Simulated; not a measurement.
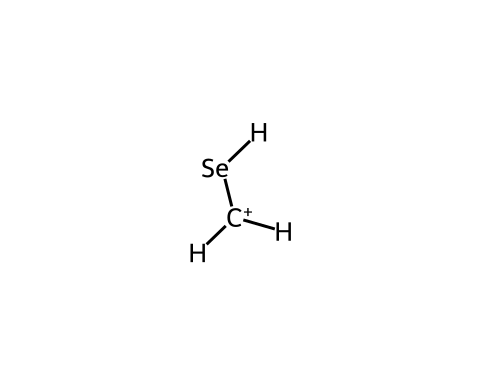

Source: calculation with the program.

Skeletal drawing of a molecule. Charge +1, singlet.

Q: Write the SMILES.

A: [CH2+][SeH]

Q: Give the formula, hydrogens included.

A: CH3Se, charge +1.

Q: An optimisation with PBE0-D4/def2-TZVP gave a structure of which point group?

A: Cs.

The PBE0-D4/def2-TZVP relaxation behind this (5 atoms in its input) took 6.5 s of wall time on 2 threads of Intel Xeon Platinum 8488C. The host was shared, and the program was a development build.
